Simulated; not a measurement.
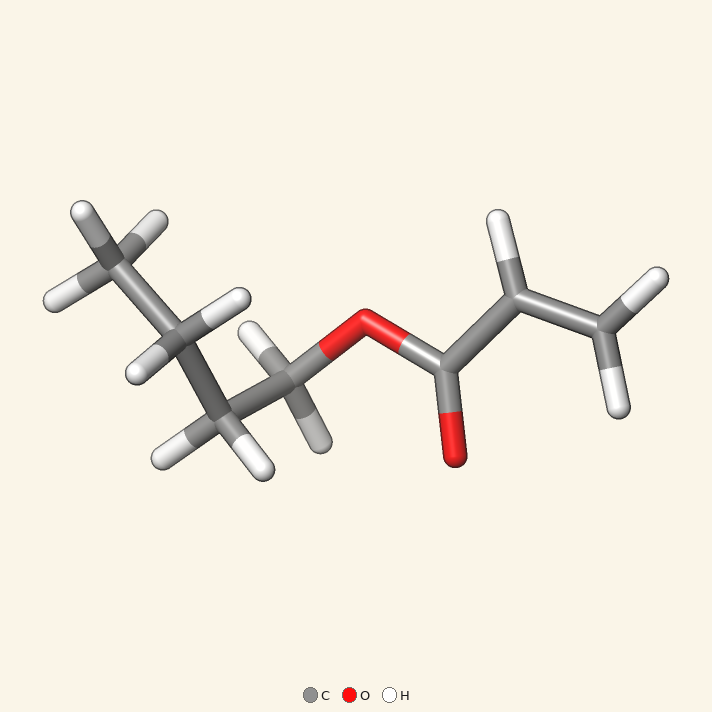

The geometry was computed by an optimisation with PBE-D4/def2-SVP. No frequency run is at hand to confirm it as a minimum.

Draw it as a skeletal formula.

SMILES: C=CC(=O)OCCCC

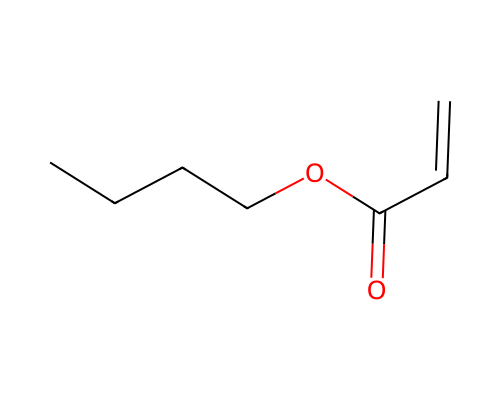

Time and hardware: the run behind this (21 atoms in its input) took 40 s on one NVIDIA H100 GPU, with 5 threads of AMD EPYC 7R13. The host and GPU were shared, and the program was a development build.
